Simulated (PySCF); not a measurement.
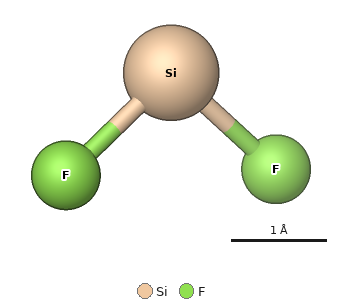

The starting structure (ball-and-stick view, seen at a tilt). Bond lengths as drawn: F–Si 1.62 Å.

**SiF2: geometry relaxation**

- system: SiF2
- method: RKS PBE0-D4/def2-TZVP, density fitting (PySCF 2.14.0)

Input file:
```python
import json, numpy as np
from pyscf import gto, scf, dft, mp, cc
EV, BOHR = 27.211386245988, 0.529177210903
mol = gto.M(atom="""
Si 0.520731 -1.426722 -0.189339
F -0.754781 -1.198192 0.785897
F -0.191092 -1.158998 -1.618402
""", basis="def2-tzvp", charge=0, spin=0, max_memory=7225, verbose=0)
def mean_field(mol, dm=None):
    mf = dft.RKS(mol, xc="pbe0").density_fit()
    mf.conv_tol = 1e-9; mf.grids.level = 4
    mf.kernel(dm0=dm)
    if not mf.converged: mf = mf.newton().run(mf.mo_coeff, mf.mo_occ)
    assert mf.converged
    return mf
def d4(mol):
    from pyscf.dispersion.dftd4 import DFTD4Dispersion
    real = gto.M(atom=[(mol.atom_pure_symbol(i), mol.atom_coord(i)) for i in range(3)], unit='B', charge=mol.charge, spin=None, basis='def2-svp', verbose=0)
    r = DFTD4Dispersion(real, xc="pbe0", atm=True).get_dispersion(grad=True); return r["energy"], r["gradient"]
def energy_and_gradient(mol, dm=None):
    mf = mean_field(mol, dm); e, g = d4(mol)
    return mf, (mf.e_tot + e) * EV, (mf.nuc_grad_method().kernel()[:3] + g) * EV / BOHR
out = {}
# rational-function steps on a BFGS-updated Hessian; the first Hessian (eV/A^2) comes from GFN2-xTB
H = np.load("h0.npy"); x = mol.atom_coords(unit="A").ravel(); dm = old = None; trust = 0.2; steps = []
for it in range(90):
    mol.set_geom_(x.reshape(-1, 3), unit="A"); mf, e, g = energy_and_gradient(mol, dm); g = g.ravel(); dm = mf.make_rdm1()
    print(f"relax step {it + 1}: E = {e:.6f} eV, largest force component {abs(g).max():.4f} eV/A", flush=True); steps.append([e, x.reshape(-1, 3).tolist(), (-g).reshape(-1, 3).tolist()])
    if abs(g).max() < 0.008: out['converged'] = True; break
    if old is not None:
        s, z = x - old[0], g - old[1]
        if s @ z > 1e-8: H = H + np.outer(z, z) / (s @ z) - np.outer(H @ s, H @ s) / (s @ H @ s)
        trust = max(0.03, trust / 2) if e > old[2] + 1e-4 else min(0.35, trust * 1.3)
    w, V = np.linalg.eigh(H); w = np.maximum(abs(w), 0.08); f = V.T @ g; M = np.diag(np.append(w, 0.0)); M[-1, :-1] = M[:-1, -1] = f
    dx = V @ (-f / (w - np.linalg.eigvalsh(M)[0])); big = np.linalg.norm(dx.reshape(-1, 3), axis=1).max(); dx *= min(1, trust / big)
    old = (x, g, e); x = x + dx
out.update(energy=e, forces=steps[-1][2], positions=steps[-1][1], steps=steps)
out['s2'] = mf.spin_square()[0]; out['nelec'] = mol.nelec
print(f"Total energy {out['energy']:.6f} eV, <S^2> {out['s2']:.4f}")
json.dump(out, open("out.json", "w"), default=float)
```

Hardware: 4 threads of AMD EPYC, 23 GiB of memory available, shared host.

Launched with:
```bash
OMP_NUM_THREADS=4 python run.py
```

What the program printed:
```
relax step 1: E = -13308.023006 eV, largest force component 0.8152 eV/A
relax step 2: E = -13308.035064 eV, largest force component 0.1209 eV/A
relax step 3: E = -13308.035170 eV, largest force component 0.0951 eV/A
relax step 4: E = -13308.035315 eV, largest force component 0.0233 eV/A
relax step 5: E = -13308.035329 eV, largest force component 0.0131 eV/A
relax step 6: E = -13308.035335 eV, largest force component 0.0125 eV/A
relax step 7: E = -13308.035335 eV, largest force component 0.0185 eV/A
relax step 8: E = -13308.035336 eV, largest force component 0.0190 eV/A
relax step 9: E = -13308.035342 eV, largest force component 0.0044 eV/A
```

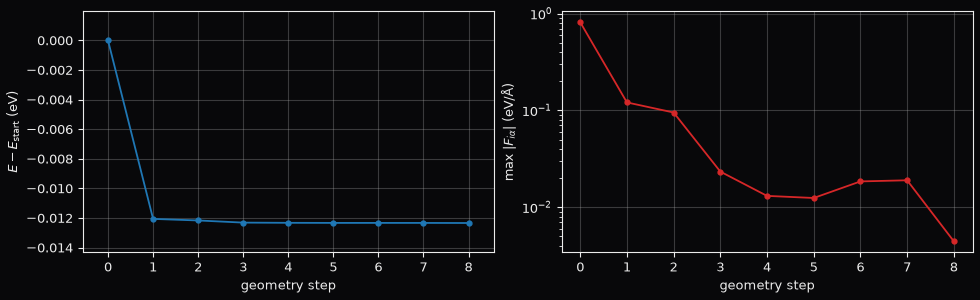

Progress of the relaxation, step by step (the first geometry is step 0 here and step 1 in the log).

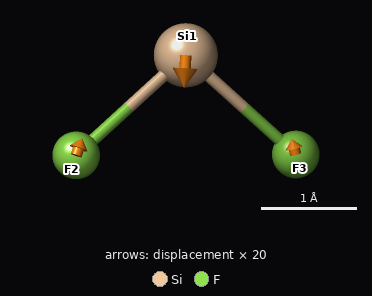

The starting structure with the displacements as orange arrows, magnified 20 times (ball-and-stick view, seen at a tilt). The two geometries are laid on each other by the best rigid fit. Si1 moves most after the best rigid fit: 0.017 Å. Largest moves by element: Si 0.017 Å, F 0.010 Å. Among the contacts that change: Si1–F2 1.622 → 1.601 Å. After 8 geometry steps the energy has fallen by 0.012 eV. Largest force component: 0.82 eV/Å at the start, 0.0044 eV/Å at the end. (Atoms are counted from 1 in the order of the input.)

```
Total energy -13308.035342 eV, <S^2> 0.0000
```

Trajectory as extended XYZ (Å, eV, eV/Å), 9 frames, from step=1 to step=9:
```
3
Properties=species:S:1:pos:R:3:forces:R:3 step=1 energy=-13308.02301
Si    0.5207   -1.4267   -0.1893   -0.8152   0.1993  -0.1262
F    -0.7548   -1.1982    0.7859    0.5204  -0.0961  -0.3085
F    -0.1911   -1.1590   -1.6184    0.2971  -0.0993   0.4319
3
Properties=species:S:1:pos:R:3:forces:R:3 step=2 energy=-13308.03506
Si    0.5044   -1.4223   -0.1988    0.1209  -0.0312   0.0049
F    -0.7373   -1.1690    0.7757   -0.0775   0.0198   0.0351
F    -0.1707   -1.1565   -1.6245   -0.0394   0.0140  -0.0430
3
Properties=species:S:1:pos:R:3:forces:R:3 step=3 energy=-13308.03517
Si    0.5117   -1.4518   -0.2062   -0.0951   0.0287   0.0238
F    -0.7271   -1.1235    0.7590    0.0755  -0.0236  -0.0456
F    -0.1443   -1.1427   -1.6350    0.0228  -0.0090   0.0204
3
Properties=species:S:1:pos:R:3:forces:R:3 step=4 energy=-13308.03531
Si    0.5299   -1.4176   -0.2077    0.0147  -0.0022  -0.0233
F    -0.7266   -1.1630    0.7505   -0.0176   0.0057   0.0179
F    -0.1350   -1.1523   -1.6405    0.0078  -0.0010   0.0036
3
Properties=species:S:1:pos:R:3:forces:R:3 step=5 energy=-13308.03533
Si    0.5465   -1.4113   -0.2121    0.0131  -0.0028  -0.0073
F    -0.7122   -1.1537    0.7431   -0.0084   0.0042   0.0035
F    -0.1136   -1.1508   -1.6478    0.0005   0.0010   0.0022
3
Properties=species:S:1:pos:R:3:forces:R:3 step=6 energy=-13308.03534
Si    0.5668   -1.4097   -0.2167    0.0030  -0.0016   0.0125
F    -0.6926   -1.1378    0.7348    0.0063   0.0002  -0.0072
F    -0.0858   -1.1432   -1.6542   -0.0035   0.0025  -0.0063
3
Properties=species:S:1:pos:R:3:forces:R:3 step=7 energy=-13308.03534
Si    0.5870   -1.4143   -0.2199   -0.0131   0.0027   0.0141
F    -0.6719   -1.1264    0.7282    0.0185  -0.0039  -0.0144
F    -0.0576   -1.1357   -1.6590    0.0005   0.0004  -0.0001
3
Properties=species:S:1:pos:R:3:forces:R:3 step=8 energy=-13308.03534
Si    0.6082   -1.4176   -0.2231   -0.0141   0.0030   0.0149
F    -0.6500   -1.1240    0.7242    0.0190  -0.0047  -0.0132
F    -0.0338   -1.1324   -1.6621    0.0009   0.0001  -0.0019
3
Properties=species:S:1:pos:R:3:forces:R:3 step=9 energy=-13308.03534
Si    0.6315   -1.4210   -0.2257   -0.0015   0.0003   0.0009
F    -0.6264   -1.1286    0.7214    0.0044  -0.0013  -0.0009
F    -0.0100   -1.1323   -1.6644    0.0027  -0.0007  -0.0004
```

Key numbers:

```csv
quantity,value
outcome,converged
total energy,−13308.0353 eV
largest force (length of the vector) at the end,0.005 eV/Å
wall time,17 s (CPU time 56 s)
peak memory,0.95 GiB
```
